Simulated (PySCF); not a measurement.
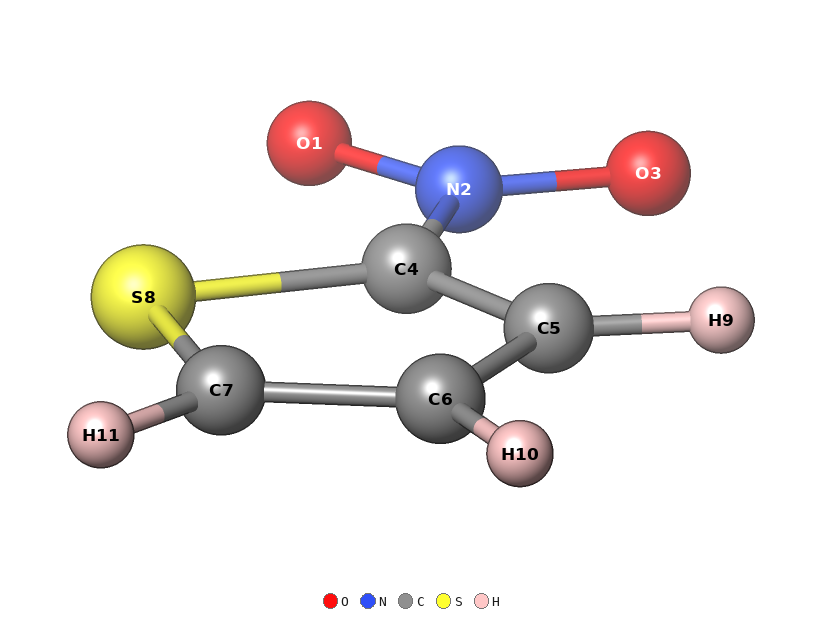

Atoms fade into the background with distance from the viewer. The geometry was computed by an optimisation with PBE0-D3(BJ)/def2-TZVP. No frequency run is at hand to confirm it as a minimum.

Q: How is the 5-membered ring C4–C5–C6–C7–S8 puckered?

A: It is planar. The Cremer–Pople amplitude Q is 0.00 Å.

Q: Give the torsion angles round the ring, beginning with the bond from its second to its third atom.

A: 0°, 0°, 0°, 0°, 0°.

The PBE0-D3(BJ)/def2-TZVP geometry optimisation behind this (11 atoms in its input) took 5.7 min (wall time) on one thread of Arm Neoverse V2, with a peak memory of 1.3 GiB. The host was shared with other jobs, which can slow a run.
